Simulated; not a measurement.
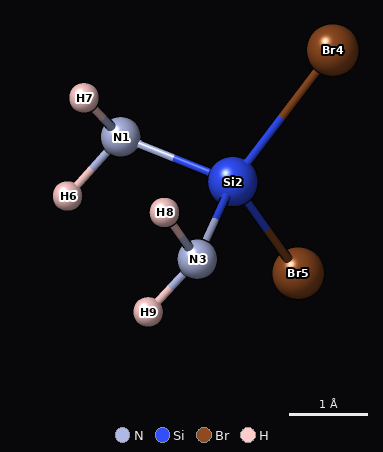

SiN2H4Br2 (coarse preliminary run), before the relaxation. The picture is a ball-and-stick view, seen at a tilt.

The start comes from a force field.

All numbers below come from an electronic-structure code, RKS PBE-D4/def2-SVP.

Input
```yaml
crystal:
  periodic: [false, false, false]
  atoms:
    - {symbol: N, position_ang: [-0.004500, 1.078000, -0.671300]}
    - {symbol: Si, position_ang: [0.503300, -0.414100, -0.328000]}
    - {symbol: N, position_ang: [-0.497800, -0.738100, 0.978500]}
    - {symbol: Br, position_ang: [2.669000, -0.325000, 0.266700]}
    - {symbol: Br, position_ang: [0.061600, -1.784900, -1.973900]}
    - {symbol: H, position_ang: [-1.044600, 1.117100, -0.891300]}
    - {symbol: H, position_ang: [0.114100, 1.747200, 0.108000]}
    - {symbol: H, position_ang: [-0.273100, -0.041300, 1.719700]}
    - {symbol: H, position_ang: [-1.439500, -0.685200, 0.774500]}
basis:
  gaussian: {orbitals: def2-SVP}
hamiltonian: {xc: pbe, dispersion: d4}
relax: {f_tol: 0.03, max_steps: 200}
```

Launched with:
```bash
dft run in.yaml --threads 4 --pin off --events-out ev --progress --plain --max-ram 11315MiB
```

**What does the optimiser find from here?**

After 15 accepted moves (17 points after the start) the energy has fallen by 1.499 eV. The largest force component goes from 5.4 to 0.02 eV/Å. The line search rejected the trial steps at points 8, 15 of the run, counted from 0. The largest moves after the best rigid fit, 1.27 Å, are those of H7 and H9. By element the largest moves are H 1.27 Å, N 0.37 Å, Si 0.29 Å, Br 0.16 Å. Near-neighbour distances that change, for instance: N1–Si2 1.613 → 1.719 Å, Si2–Br5 2.187 → 2.257 Å, N3–H9 0.965 → 1.023 Å, Si2–N3 1.678 → 1.718 Å. Among the angles between lasting bonds that change: Si2–N3–H8 107.2° → 118.1°, N1–Si2–N3 99.0° → 108.1°, Br4–Si2–Br5 114.7° → 106.1°.

Final geometry:

```xyz
9

N    -0.0054    1.4095   -0.5161
Si    0.3141   -0.2480   -0.1935
N    -0.7805   -0.7761    1.0215
Br    2.5170   -0.3031    0.2955
Br    0.0102   -1.7116   -1.8847
H    -0.9499    1.6714   -0.8121
H     0.7079    1.9692   -0.9892
H    -0.7849   -0.2791    1.9166
H    -0.9400   -1.7787    1.1447
```

The end point in the same view:

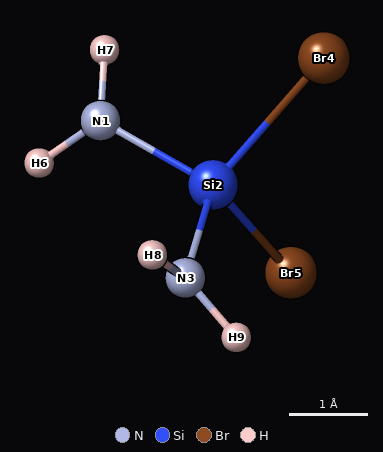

Cost: the run behind this (9 atoms in its input) took 33 s (wall time) on 4 threads of Arm Neoverse V1. The host was shared, so the time is rough. The program was a development build.
